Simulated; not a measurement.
# CeInGa2Au: relaxing a made-up structure, part 2 of 2

Starting from a made-up structure for CeInGa2Au, the aim is the relaxed cell, its shortest contacts and, where a second run follows, its electronic structure.

DFT, PBEsol, plane-wave PAW, default files, scalar-relativistic, ferromagnetic start, cell and ions relaxed at zero pressure (the session's first sound run).

So far: Set-up; Relaxing cell and atoms. The relaxed cell has a = 4.300, c = 11.066 Å (conventional setting).

In doubt: a part-filled 4f shell, where there is one, can sit in one of many states, so energies may not be the lowest and differences between runs may mislead; derivatives with an open 4f shell can jump between states, which bears on forces and vibrations.

## Step 3: Bands of the relaxed cell

With the geometry fixed, one more self-consistent run, with a narrower smearing and the mesh shown in its input, gives the bands, and its pressure, and its forces where symmetry allows any, show how far the geometry depends on these settings.

This step: DFT, PBEsol, plane-wave PAW, default files, scalar-relativistic, ferromagnetic start, bands and density of states at the relaxed cell.

Contents of input.yaml:

```yaml
crystal:
  lattice:
    - [-2.1502197274, 2.1502197274, 5.5331542736]
    - [2.1502197274, -2.1502197274, 5.5331542736]
    - [2.1502197274, 2.1502197274, -5.5331542736]
  atoms:
    - { symbol: Au, position: [0.25, 0.75, 0.5] }
    - { symbol: Ce, position: [0.0, 0.0, 0.0], spin: 0.8 }
    - { symbol: In, position: [0.75, 0.25, 0.5] }
    - { symbol: Ga, position: [0.3919287153, 0.3919287153, 0.0] }
    - { symbol: Ga, position: [0.6080712847, 0.6080712847, 0.0] }
magnetization:
  spin_polarized: true
kpoints:
  mp_grid: { grid: [10, 10, 10] }
  band_path:
    path:
      - [[0.0, 0.0, 0.0], [-0.5, 0.5, 0.0], [-0.5, 0.5, -0.07550751], [-0.28775375, 0.28775375, -0.28775375], [0.0, 0.0, 0.0], [0.5, 0.5, -0.5], [0.28775375, 0.71224625, -0.71224625], [0.0, 0.5, -0.5], [-0.25, 0.75, -0.25], [0.07550751, 0.92449249, -0.5], [0.5, 0.5, -0.5]]
      - [[-0.5, 0.5, 0.0], [-0.25, 0.75, -0.25]]
    npoints: 7
scf:
  occupations: { method: fermi_dirac, width: 0.03 }
  n_extra_bands: 10
hamiltonian:
  xc: pbesol
  pseudopotentials: { kind: paw }
output:
  forces: true
  stress: true
  write_bands: true
  dos: { projected: true }
  write_density: true
  write_potential: true
  elf: true
  volumetric_format: npy
```

Run with:

```console
> dft run input.yaml --threads 4 --pin off --max-ram 8192MiB --backend cpu --events-out ev --progress --plain --runs-dir out
```

Numbers of over 12 decimals in the logs are rounded to 6 here.

The log of the run:

```text
Warning: where an SCF of this run starts from atoms to list the orders of its open shells, Ce (site 1, from 0) starts with 0.97 μB on its 4f shell, in the place of the 0.80 μB that the deck gives it: an open f shell starts with all that it can hold by Hund's first rule. To start from spheres of the given moment, type scf.initial_density.shell_occupations: []
Ce: projections on atomic orbitals take those of the free atom [Kr 4d10] 4f1 5s2 5p6 5d1 6s2, of charge +0.00 (hamiltonian.pseudopotentials.projection_atoms); the dataset's partial waves leave at most 1.4e-5 of an orbital's norm unspanned inside its sphere
[...]
Crystal: 5 atoms, lattice volume = 102.329 Å³
Basis set: ecut = 420 eV, 2003 PW (Γ), exchange–correlation on 90×90×90 points (8 copies of the dense FFT grid, shifted against one another)
Bands: 45, of which v1, the nominal top of the filled ones, is band 35 counted from 1 (34 counted from 0)
Symmetry: 8 space group operations
[...]
k-points: 102 of 1000 (time reversal used)
[...]
Starting moments: Σ|m| = 0.8 μB on 1 of 5 sites
[...]
SCF iter   1: F=—  HF=-32523.666814 eV  |F-HF|=—  |Δ(HF+E_count)|=         —  Δρ=1.38e-1 (↑1.37e-1 ↓1.38e-1)  dr2=1.72e2  dr2_m=3.90e-1  M=0.202 μB ∫|m|=0.284 μB  β_m=0.30  ethr=3.10e-3  ⟨swp⟩=6.4  Hψ=33820  notcnv=0
[...]
SCF iter  17: F=-32506.200623 eV  HF=-32506.200623 eV  |F-HF|=4.47e-9  |Δ(HF+E_count)|=   3.69e-9  Δρ=1.95e-6 (↑1.95e-6 ↓1.93e-7)  dr2=4.68e-9  dr2_m=8.56e-10  M=0.879 μB ∫|m|=0.909 μB  ethr=2.34e-11  ⟨swp⟩=5.1  Hψ=54040  notcnv=0
SCF 1 converged in 17 iterations: F = -32506.200623 eV  dr2 = 4.68e-9
[...]
the search or the solves at the SCF's close seem to have found levels that the self-consistency loop had missed (the run counts 3). By its estimate they hold under 1e-12 electrons; where the run keeps them, the occupations were computed again with them
NSCF: frozen V_eff on 79 k-points
SCF converged after 17 iterations
Magnetization: 0.8791 μB (35.4396 up, 34.5604 down)
Absolute magnetization: 0.9096 μB (∫|ρ↑−ρ↓|, with the PAW one-centre terms)
[...]
Per-site moments (μB) at R_I (Å): [(0.00104887, 1.098390), (0.814130, 1.347884), (-0.00234348, 1.098390), (0.000625623, 0.986659), (0.000625623, 0.986659)]
Free energy (F): -32506.200623 eV
[...]
Internal energy: -32506.171403 eV  (E = F + TS)
E sigma→0 (E₀):  -32506.186013 eV
Entropy (-TS):   -0.029220 eV (-5.844 meV/atom)
Fermi energy:    14.070576 eV
[...]
--- Forces (eV/Å), atoms counted from 1 ---
  atom   1  Au     0.00000000    -0.00000000    -0.00000000
  atom   2  Ce     0.00000000    -0.00000000    -0.00000000
  atom   3  In    -0.00000000     0.00000000     0.00000000
  atom   4  Ga     0.00000000     0.00000000     0.01570054
  atom   5  Ga     0.00000000     0.00000000    -0.01570054
  max |Σ_I F_I| component: 6.25e-17 eV/Å
--- Stress (GPa, compression-positive) ---
       -0.075283      -0.000000      -0.000000
       -0.000000      -0.075283       0.000000
       -0.000000       0.000000       0.133107
  P = ⅓ Tr σ = -0.0058 GPa (-0.058 kbar)
--- Band table (eV; the first three rows and the last of 204) ---
  k-point 0 ↑: bands = [... 31 lower, 12.2958, 12.2958, 13.2686, 13.7105, 13.9760, 13.9760, 14.1407, 14.1777, ... 6 higher]
  k-point 1 ↑: bands = [... 31 lower, 11.5648, 12.3659, 13.1561, 13.7524, 14.0544, 14.1237, 14.1454, 14.1856, ... 6 higher]
  k-point 2 ↑: bands = [... 31 lower, 10.9262, 12.3426, 12.9876, 13.1340, 14.1364, 14.1648, 14.1981, 14.2696, ... 6 higher]
  k-point 101 ↓: bands = [... 31 lower, 12.5272, 12.9341, 13.0977, 14.5271, 14.5380, 14.6071, 14.6071, 14.8900, ... 6 higher]
```

It took 2.4 min on 4 threads of Arm Neoverse N1, shared host; peak memory 1 GiB; 9.6 min of CPU time.

This step gave:

* free energy: -32506.2006 eV
* energy at zero smearing: -32506.1860 eV
* smearing term TS: 0.02922 eV
* Fermi energy: 14.07 eV
* magnetization: 0.8791 μB
* absolute magnetization: 0.9096 μB
* site moments: 0.001049, 0.8141, -0.002343, 6.26e-4, 6.26e-4 μB
* pressure: -0.005820 GPa

bands.tsv at the labelled points (eV, zero at the Fermi level; the bands that come nearest the Fermi level along the path):

```tsv
point	band_34_up	band_35_up	band_36_up	band_37_up	band_38_up	band_39_up	band_33_dn	band_34_dn
Γ	-0.36	-0.09	-0.09	0.07	0.11	0.29	-0.71	-0.15
X	-1.49	0.00	0.12	0.13	0.14	0.24	-2.49	-1.43
Y	-1.56	0.00	0.12	0.14	0.15	0.23	-2.38	-1.50
S	-0.03	-0.01	0.09	0.26	0.26	0.28	-1.04	0.48
Γ	-0.36	-0.09	-0.09	0.07	0.11	0.29	-0.71	-0.15
Z	-0.12	0.02	0.12	0.14	0.14	0.46	-0.97	0.46
S1	-0.03	-0.01	0.09	0.26	0.26	0.28	-1.04	0.48
N	-0.07	-0.03	0.10	0.13	0.25	0.27	-0.29	0.14
P	-1.51	-0.03	0.10	0.13	0.13	0.24	-2.44	-1.45
Y1	-1.56	0.00	0.12	0.14	0.15	0.23	-2.38	-1.50
Z	-0.12	0.02	0.12	0.14	0.14	0.46	-0.97	0.46
X	-1.49	0.00	0.12	0.13	0.14	0.24	-2.49	-1.43
P	-1.51	-0.03	0.10	0.13	0.13	0.24	-2.44	-1.45
```

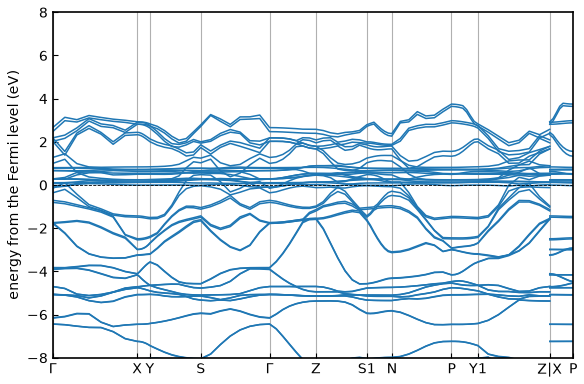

Bands along the path. 46 bands lie wholly below the window drawn.

Site moment by atom:

```tsv
atom	site moment (μB)
Au1	0.001
Ce2	0.814
In3	-0.002
Ga4	0.001
Ga5	0.001
```

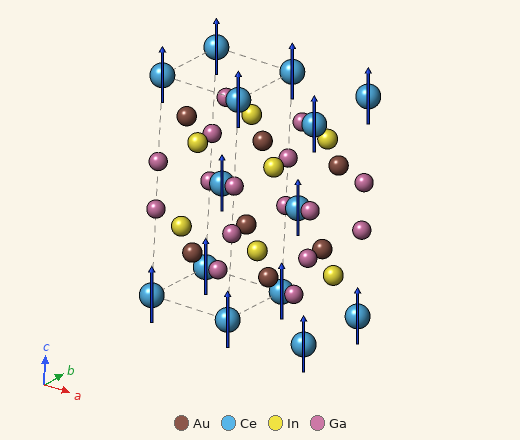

Site moment as arrows, the longest 0.814 μB. Up and down stand for the sign. Arrows give size and sign along the axis of quantisation, drawn up and down the page. 2×1×1 conventional cells are drawn. Some periodic images of atoms are drawn too.

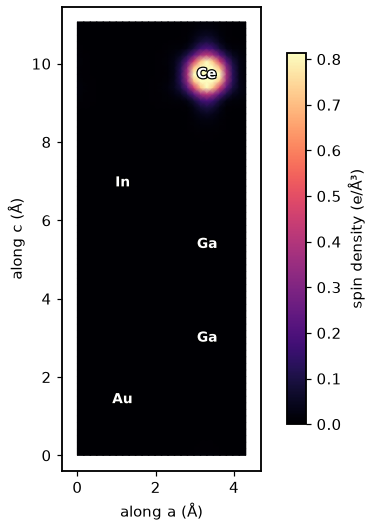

Spin density in the ac plane of the conventional cell at fractional y = 0.000, with atoms of Au and Ce and In and Ga within 0.2 Å of it. The map starts off the cell's origin, so that atoms lie inside it.

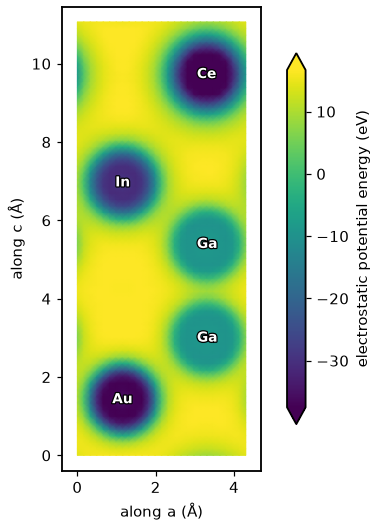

Electrostatic potential energy in the ac plane of the conventional cell at fractional y = 0.000, with atoms of Au and Ce and In and Ga within 0.2 Å of it. With pseudopotentials it is smooth inside the atoms' cores, unlike the true potential. The map starts off the cell's origin, so that atoms lie inside it.

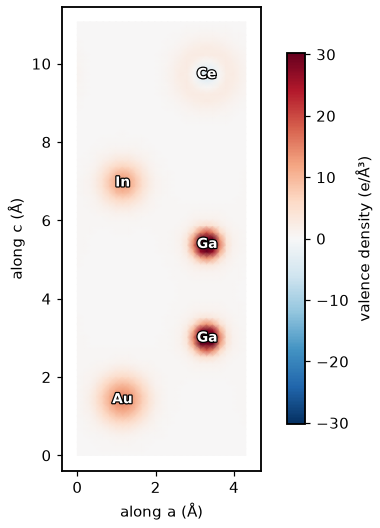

Valence density in the ac plane of the conventional cell at fractional y = 0.000, with atoms of Au and Ce and In and Ga within 0.2 Å of it. It is the smooth field of the valence electrons, not physical close to the nuclei. The map starts off the cell's origin, so that atoms lie inside it.

## Step 4: What came out

```json
{
 "space group, relaxed": "I-4m2",
 "conventional cell": "a = 4.300, b = 4.300, c = 11.066 Å; α = 90.0°, β = 90.0°, γ = 90.0°",
 "volume per atom": "20.47 Å³ (guess 21.73)",
 "total moment": "0.82 μB in the cell of 5 atoms"
}
```

CeInGa2Au relaxes to I-4m2 with a = 4.300, b = 4.300 and c = 11.066 Å. The guessed volume was 6 % too large. The space group I-4m2 was held in the relaxation, so the end point is a stationary structure within it and may be a saddle against distortions or other arrangements. The input starts from parallel moments, and no other start was typed. The f shell may be open and has no Hubbard U, so its place in energy and the volume are uncertain. The electronic state may lie above the lowest one. Bands cross the Fermi level, so it is a metal or semimetal at this level. On the 10×10×10 mesh with the narrower smearing (relaxed on 8×8×8) the largest force component is 0.016 eV/Å and the largest stress component is 0.133 GPa, against the relaxation's thresholds of 0.015 eV/Å and 0.05 GPa. The cutoff wasn't tested. Spin-orbit coupling is left out, which can matter for elements this heavy. No dispersion term is used, so weakly bound directions may come out too long. Nothing here tests whether the compound is stable against decomposition.

[Logs are printed without paths, hosts, clocks, repeated set-up lines and the standing remarks that a program may print on its own settings, such as how far it seeks lower states.]

[Hosts, paths, dates, database ids (printed as entryN), source tags and the programs' standing remarks are cut or masked in the printed files.]
